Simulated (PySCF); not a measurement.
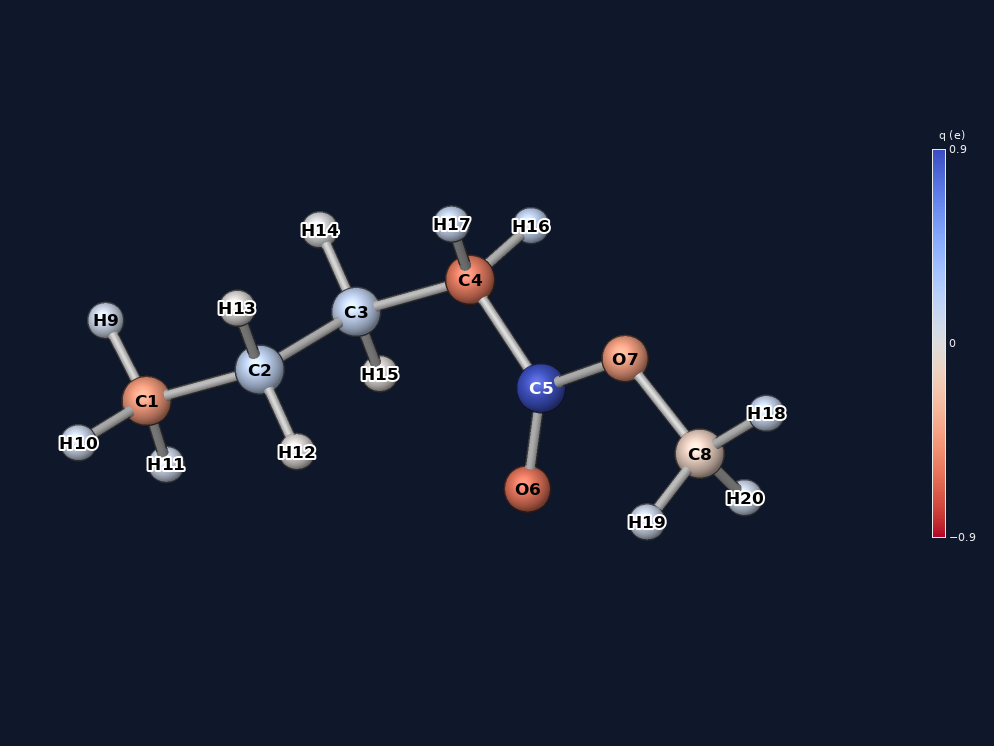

Atoms are coloured by their ESP-fitted charges. Computed geometry: PBE0-D3(BJ)/def2-SVP optimisation. No frequency run is at hand to confirm it as a minimum. Properties computed with PBE0/pcSseg-1 in acetonitrile (IEF-PCM) (PySCF 2.14.0).

Give the ESP-fitted charges atom by atom.

| atom | value (e) |
| --- | --- |
| C1 | −0.44 |
| C2 | 0.17 |
| C3 | 0.16 |
| C4 | −0.56 |
| C5 | 0.88 |
| O6 | −0.60 |
| O7 | −0.42 |
| C8 | −0.12 |
| H9 | 0.09 |
| H10 | 0.11 |
| H11 | 0.10 |
| H12 | −0.02 |
| H13 | −0.01 |
| H14 | 0.02 |
| H15 | −0.02 |
| H16 | 0.17 |
| H17 | 0.14 |
| H18 | 0.14 |
| H19 | 0.11 |
| H20 | 0.10 |

Timing: the PBE0/pcSseg-1 NMR shielding run behind this (20 atoms in its input) took 28 s of wall time on one thread of Intel Xeon Platinum 8488C, with a peak memory of 1.1 GiB. The host was shared with other jobs, which can slow a run.
